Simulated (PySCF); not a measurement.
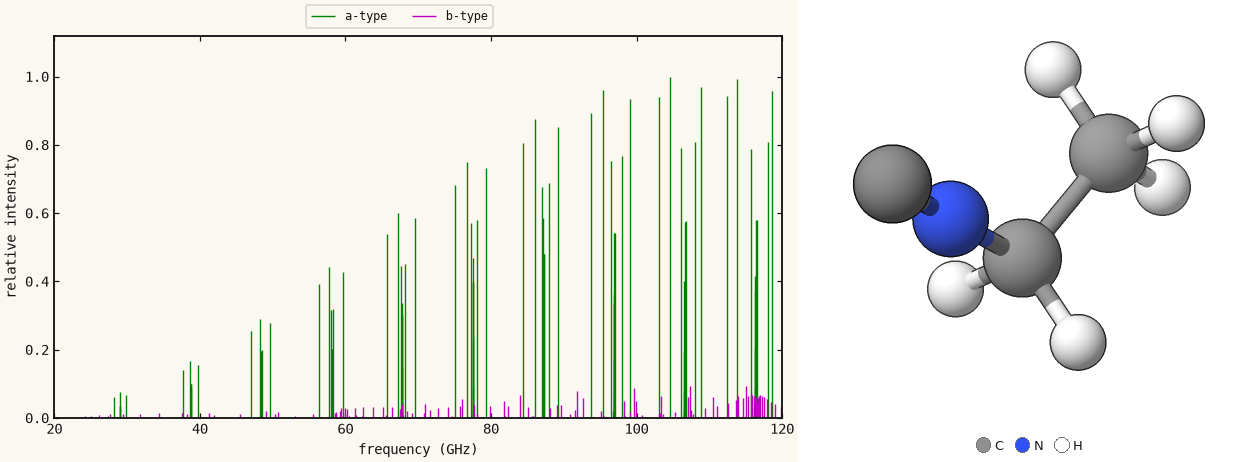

C₃H₅N (ethyl isocyanide), SMILES [C-]#[N+]CC. Simulated rotational absorption lines between 20 and 120 GHz at 20 K: rigid rotor with the equilibrium constants and dipole of one optimised conformer (PBE0-D3(BJ)/def2-SVP, PySCF 2.14.0), commonest isotopes; no centrifugal distortion, hyperfine structure, internal rotation or nuclear-spin weights; lines within 1 MHz of each other are summed. Lines of different type are drawn apart.

What are the rotational constants, and what kind of rotor is it?

Answer. Rotational constants A, B, C = 28.17, 5.107, 4.572 GHz; Ray's κ = −0.95, a near-prolate asymmetric top.

Assign the strongest lines, as J(Ka,Kc).

Answer.
```tsv
GHz	upper	lower	type	relative intensity
104.63	11(0,11)	10(0,10)	a	1.00
113.84	12(0,12)	11(0,11)	a	0.99
108.86	11(1,10)	10(1,9)	a	0.97
95.37	10(0,10)	9(0,9)	a	0.96
118.62	12(1,11)	11(1,10)	a	0.96
112.39	12(1,12)	11(1,11)	a	0.94
103.09	11(1,11)	10(1,10)	a	0.94
99.06	10(1,9)	9(1,8)	a	0.93
```

Known limits of this run: coarse grid, loose stop and no frequency check, small forces are noise and the end may be a saddle.

Cost: the PBE0-D3(BJ)/def2-SVP geometry optimisation behind this (9 atoms in its input) took 20 s of wall time on one thread of Arm Neoverse N1, with a peak memory of 0.34 GiB. The host was shared, so the time is rough.
